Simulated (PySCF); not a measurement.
**C5H9ClO2: NMR shielding calculation**

C5H9ClO2 (1-chloropropan-2-yl acetate), computed with GIAO PBE0/pcSseg-1 NMR shielding, non-relativistic, gas phase (PySCF 2.14.0).

The geometry comes from this level: GFN2-xTB. Figures and captions count atoms from 1; the log counts them from 0 in places.

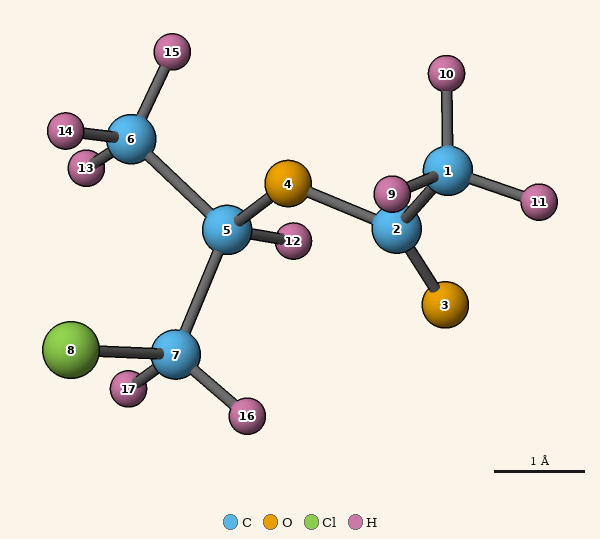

The structure (ball-and-stick view, seen at a tilt; atoms are numbered from 1 in the order of the input). Bond lengths as drawn: C–C 1.50 to 1.53 Å, C–Cl 1.78 Å, C–H 1.09 to 1.10 Å and C–O 1.20 to 1.43 Å.

## Input file
```
{"job": {"kind": "nmr", "xc": "PBE0", "basis": "pcSseg-1", "pop": false}, "charge": 0, "multiplicity": 1}
C      2.694602    -0.633147     0.038923
C      1.348768    -0.194711    -0.468837
O      1.033694    -0.101289    -1.625966
O      0.528424     0.088836     0.549243
C     -0.796508     0.517324     0.229476
C     -1.355618     1.224200     1.454169
C     -1.652925    -0.667727    -0.215253
Cl    -1.773094    -1.897521     1.066289
H      2.581210    -1.569439     0.580476
H      3.084658     0.110698     0.728494
H      3.374377    -0.769032    -0.796182
H     -0.736470     1.205721    -0.626840
H     -2.340944     1.623731     1.233210
H     -1.428272     0.523060     2.280820
H     -0.696074     2.037600     1.742921
H     -1.208871    -1.151001    -1.085454
H     -2.663957    -0.335271    -0.445936
```

The first line tells a small driver script what to run in PySCF; the rest is the geometry in Å.

Command:
```bash
OMP_NUM_THREADS=1 python <driver script> task.json out
```

## What the program printed
```
coarse grid: 14808 points
cycle   1  E = -805.7935732460  dE =  1.092e+00  |g| = 9.051e-01  |ddm| = 3.548e+00
cycle   2  E = -805.5056417305  dE =  2.879e-01  |g| = 1.550e+00  |ddm| = 1.623e+00
cycle   3  E = -805.9369153579  dE = -4.313e-01  |g| = 2.658e-01  |ddm| = 1.156e+00
cycle   4  E = -805.9497021128  dE = -1.279e-02  |g| = 8.234e-02  |ddm| = 2.251e-01
cycle   5  E = -805.9507336190  dE = -1.032e-03  |g| = 2.492e-02  |ddm| = 5.481e-02
cycle   6  E = -805.9508614656  dE = -1.278e-04  |g| = 4.423e-03  |ddm| = 1.811e-02
cycle   7  E = -805.9508653618  dE = -3.896e-06  |g| = 1.214e-03  |ddm| = 3.740e-03
final grid: 138552 points
cycle   8  E = -806.0189067430  dE = -3.379e-05  |g| = 1.376e-02  |ddm| = 2.912e-02
cycle   9  E = -806.0188637965  dE =  4.295e-05  |g| = 2.062e-02  |ddm| = 2.038e-02
cycle  10  E = -806.0189410913  dE = -7.729e-05  |g| = 2.398e-03  |ddm| = 1.266e-02
cycle  11  E = -806.0189420594  dE = -9.682e-07  |g| = 6.582e-04  |ddm| = 1.728e-03
cycle  12  E = -806.0189421295  dE = -7.011e-08  |g| = 1.730e-04  |ddm| = 5.157e-04
cycle  13  E = -806.0189421355  dE = -5.976e-09  |g| = 3.700e-05  |ddm| = 1.533e-04
cycle  14  E = -806.0189421358  dE = -2.797e-10  |g| = 9.687e-06  |ddm| = 4.012e-05
```

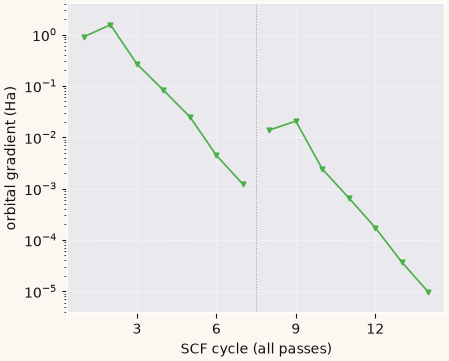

Convergence of the self-consistent field: orbital gradient against the SCF cycle. The dotted line marks the change from a coarse to the final integration grid. The first 7 cycles use a coarse grid, the final grid takes over at cycle 8, and the field converges after 14 cycles in all.

```
converged SCF energy = -806.0189421358

GIAO shielding tensors (ppm)
atom      isotropic    diamagn.    paramagn.     s11        s22        s33       span
  0 C      163.466     248.284     -84.818    140.945    154.719    194.733     53.788
  1 C       10.076     251.335    -241.259    -91.956     49.199     72.984    164.939
  2 O     -114.779     404.461    -519.240   -403.595   -231.040    290.299    693.894
  3 O      110.513     403.949    -293.436    -67.489    186.178    212.851    280.340
  4 C      114.966     245.194    -130.227     87.465    112.846    144.589     57.124
  5 C      168.350     246.577     -78.227    147.574    169.458    188.019     40.445
  6 C      133.593     249.576    -115.983    104.649    137.281    158.848     54.199
  7 Cl     926.670    1147.396    -220.726    817.115    872.937   1089.957    272.842
  8 H       29.344      28.576       0.768     25.366     29.079     33.586      8.220
  9 H       29.487      28.478       1.009     25.382     28.932     34.145      8.763
 10 H       29.874      27.243       2.631     25.660     28.031     35.931     10.271
 11 H       26.714      32.963      -6.249     23.413     26.786     29.942      6.528
 12 H       30.940      29.077       1.863     26.503     28.059     38.258     11.755
 13 H       29.462      29.688      -0.227     24.833     30.554     32.997      8.165
 14 H       30.460      29.716       0.744     25.830     28.241     37.310     11.480
 15 H       27.194      31.325      -4.131     21.519     27.024     33.038     11.519
 16 H       28.394      30.437      -2.042     22.869     27.422     34.893     12.024
```

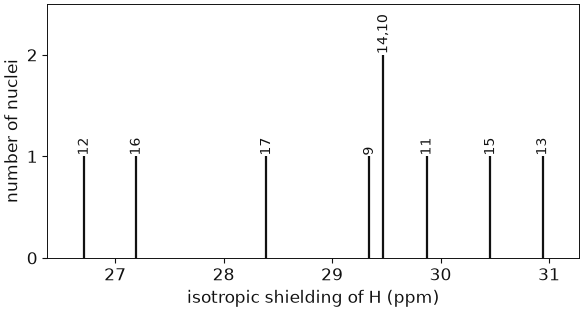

Isotropic shieldings of the hydrogen nuclei in this fixed geometry, labelled by atom number; shielding grows to the right, so chemical shift grows to the left. The least shielded is H12 (26.7 ppm), the most shielded H13 (30.9 ppm).

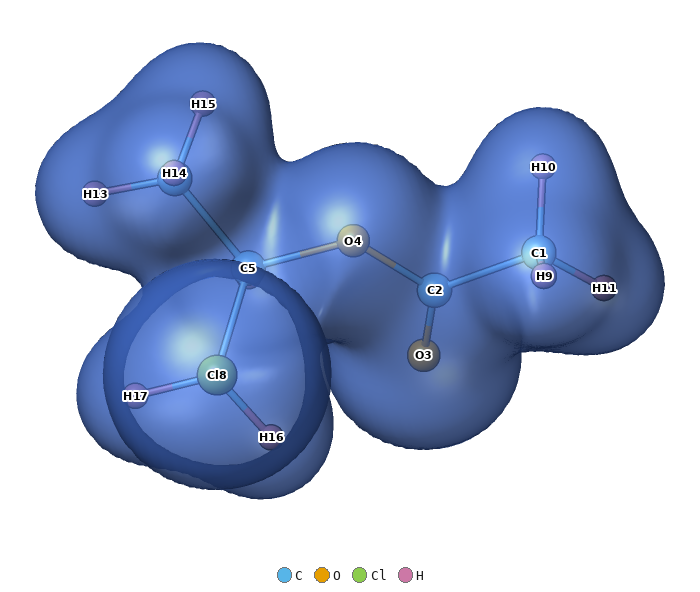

Isosurface of the total electron density at 0.1 e/Å³ (blue), seen face on. At this value the surface is in one piece. On the grid the lowest density along these lines, outside the cores, is 3 e/Å³ (C–O, 1.20 Å), 1.7 e/Å³ (C–C, 1.50 Å), 1.3 e/Å³ (C–Cl, 1.78 Å) and 1.9 e/Å³ (C–H, 1.09 Å).

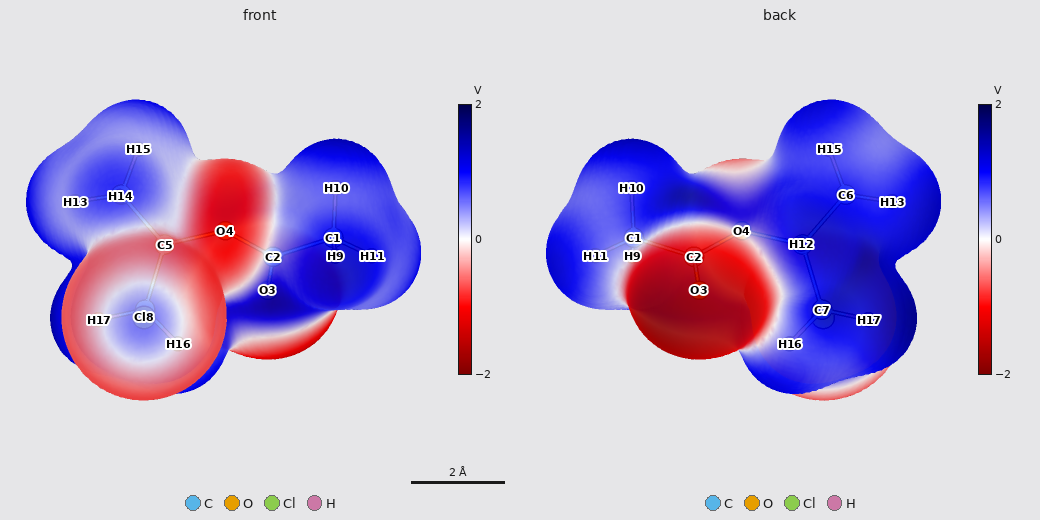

The molecular electrostatic potential painted on the density surface at 0.004 e/bohr³, seen face on and from behind; the colour scale runs from red (negative) to blue (positive).

## Summary

- outcome: converged
- total energy: −806.018942 hartree
- HOMO: −8.08 eV
- LUMO: 0.22 eV
- dipole moment: 1.66 D
- isotropic shielding, C: 10.1 to 168.4 ppm
- isotropic shielding, O: −114.8 to 110.5 ppm
- isotropic shielding, Cl: 926.7 ppm
- isotropic shielding, H: 26.7 to 30.9 ppm
- hardware: 1 CPU thread, shared host
- wall time: 27 s
- peak memory: 0.84 GiB

## Remarks

Settings chosen away from the usual ones: PBE0/pcSseg-1.

Hardware used: one thread of Arm Neoverse V2. The machine was shared with other jobs.
